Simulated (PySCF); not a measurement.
# C4H10OS: NMR shielding calculation

- system: C4H10OS (methyl propyl sulfoxide), SMILES CCC[S@@](C)=O
- method: GIAO KT2/pcSseg-1 NMR shielding, non-relativistic, gas phase (PySCF 2.14.0)

The geometry comes from this level: GFN2-xTB, MD frame at 2683.5 fs, 450 K. Figures and captions count atoms from 1; the log counts them from 0 in places.

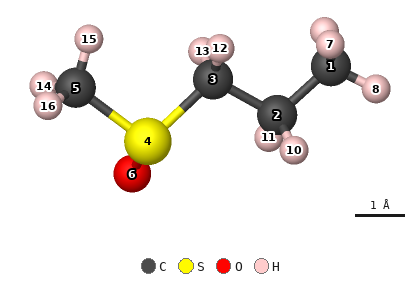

Fig. 1: The input geometry (ball-and-stick view, seen at a tilt; atoms are numbered from 1 in the order of the input).

### The input
```
{"job": {"kind": "nmr", "xc": "KT2", "basis": "pcSseg-1", "pop": false}, "charge": 0, "multiplicity": 1}
C      5.123717     1.780270    -0.437907
C      4.388044     1.332695    -1.678497
C      2.879461     1.634309    -1.489930
S      1.942093     0.884430    -2.941741
C      0.201035     1.482219    -2.564596
O      2.205632     1.602992    -4.190700
H      4.682121     1.176658     0.393285
H      6.152868     1.537689    -0.499176
H      5.032263     2.856033    -0.298088
H      4.693152     0.266085    -1.762942
H      4.650529     1.921664    -2.580416
H      2.575557     1.249436    -0.518992
H      2.769141     2.691513    -1.521670
H     -0.153805     2.320380    -3.214448
H      0.106371     1.844267    -1.566141
H     -0.464223     0.648742    -2.700763
```

The first line tells a small driver script what to run in PySCF; the rest is the geometry in Å.

Command:
```bash
OMP_NUM_THREADS=1 python <driver script> task.json out
```

### The program's output
```
coarse grid: 13256 points
cycle   1  E = -638.3836069481  dE =  6.539e-01  |g| = 1.055e+00  |ddm| = 3.573e+00
cycle   2  E = -635.5473747146  dE =  2.836e+00  |g| = 3.290e+00  |ddm| = 7.599e+00
cycle   3  E = -638.5211973044  dE = -2.974e+00  |g| = 5.811e-01  |ddm| = 7.371e+00
cycle   4  E = -638.5970554230  dE = -7.586e-02  |g| = 2.998e-01  |ddm| = 1.030e+00
cycle   5  E = -638.6185428338  dE = -2.149e-02  |g| = 6.293e-02  |ddm| = 3.545e-01
cycle   6  E = -638.6193412361  dE = -7.984e-04  |g| = 2.770e-02  |ddm| = 9.683e-02
cycle   7  E = -638.6195347016  dE = -1.935e-04  |g| = 8.990e-03  |ddm| = 4.076e-02
cycle   8  E = -638.6195519362  dE = -1.723e-05  |g| = 3.089e-03  |ddm| = 1.282e-02
cycle   9  E = -638.6195541770  dE = -2.241e-06  |g| = 8.990e-04  |ddm| = 3.920e-03
final grid: 121512 points
cycle  10  E = -638.6896268792  dE = -1.711e-04  |g| = 2.102e-02  |ddm| = 4.556e-02
cycle  11  E = -638.6894360042  dE =  1.909e-04  |g| = 3.603e-02  |ddm| = 4.460e-02
cycle  12  E = -638.6896987073  dE = -2.627e-04  |g| = 8.112e-03  |ddm| = 3.520e-02
cycle  13  E = -638.6897119094  dE = -1.320e-05  |g| = 2.086e-03  |ddm| = 1.124e-02
cycle  14  E = -638.6897129962  dE = -1.087e-06  |g| = 4.386e-04  |ddm| = 3.001e-03
cycle  15  E = -638.6897130459  dE = -4.969e-08  |g| = 8.267e-05  |ddm| = 6.316e-04
cycle  16  E = -638.6897130472  dE = -1.335e-09  |g| = 4.314e-05  |ddm| = 1.424e-04
cycle  17  E = -638.6897130477  dE = -4.998e-10  |g| = 7.642e-06  |ddm| = 6.466e-05
```

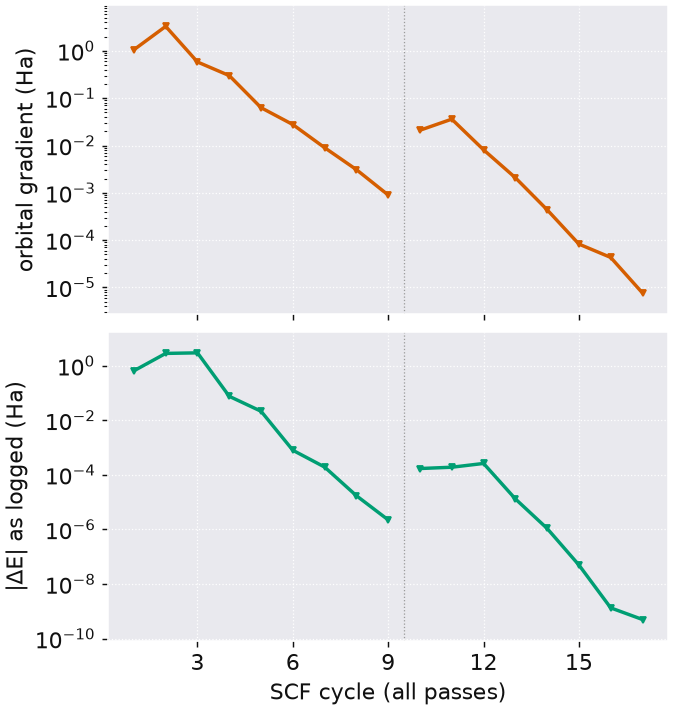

Fig. 2: Convergence of the self-consistent field: orbital gradient and size of the energy change against the SCF cycle. The dotted line marks the change from a coarse to the final integration grid. The first 9 cycles use a coarse grid, the final grid takes over at cycle 10, and the field converges after 17 cycles in all.

```
converged SCF energy = -638.6897130477

GIAO shielding tensors (ppm)
atom      isotropic    diamagn.    paramagn.     s11        s22        s33       span
  0 C      164.554     245.290     -80.736    151.333    160.400    181.928     30.595
  1 C      158.046     245.965     -87.919    141.364    162.719    170.054     28.690
  2 C      116.510     254.176    -137.665     78.788    111.295    159.448     80.659
  3 S      172.502    1054.396    -881.894     22.866     74.671    419.968    397.101
  4 C      137.062     256.867    -119.805     76.814    141.208    193.163    116.350
  5 O      242.169     387.664    -145.495    -11.062    280.842    456.728    467.791
  6 H       29.904      29.889       0.015     25.935     28.516     35.261      9.326
  7 H       30.470      23.592       6.877     26.175     27.989     37.246     11.071
  8 H       30.280      26.764       3.517     26.187     28.360     36.294     10.107
  9 H       29.301      29.497      -0.196     24.013     29.212     34.678     10.665
 10 H       29.089      25.684       3.405     24.369     29.232     33.665      9.295
 11 H       29.574      37.316      -7.742     26.375     30.544     31.805      5.430
 12 H       29.253      34.417      -5.164     26.096     29.755     31.909      5.813
 13 H       28.947      30.090      -1.143     26.442     27.038     33.361      6.919
 14 H       29.405      37.017      -7.612     25.419     28.324     34.471      9.052
 15 H       28.675      33.979      -5.304     25.281     27.199     33.546      8.265
```

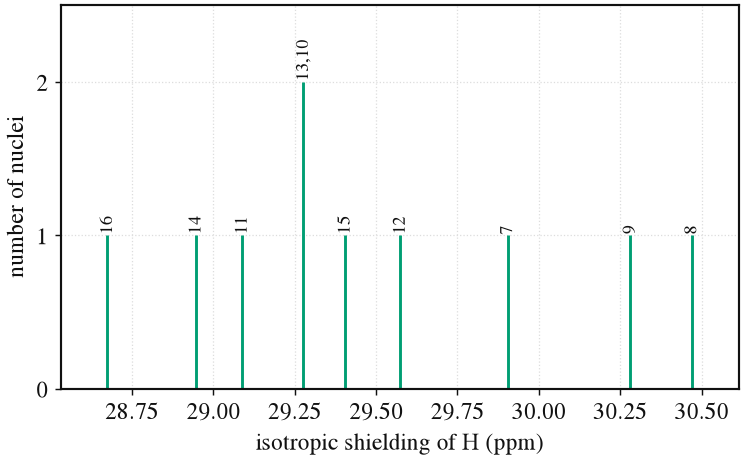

Fig. 3: Isotropic shieldings of the hydrogen nuclei in this fixed geometry, labelled by atom number; shielding grows to the right, so chemical shift grows to the left. The least shielded is H16 (28.7 ppm), the most shielded H8 (30.5 ppm).

### Key numbers

```csv
quantity,value
outcome,converged
total energy,−638.689713 hartree
HOMO,−5.20 eV
LUMO,−0.53 eV
dipole moment,3.38 D
"isotropic shielding, C",116.5 to 164.6 ppm
"isotropic shielding, S",172.5 ppm
"isotropic shielding, O",242.2 ppm
"isotropic shielding, H",28.7 to 30.5 ppm
hardware,"1 CPU thread, shared host"
wall time,39 s
peak memory,0.62 GiB
```

Hardware used: one thread of Arm Neoverse N1. The machine was shared with other jobs.
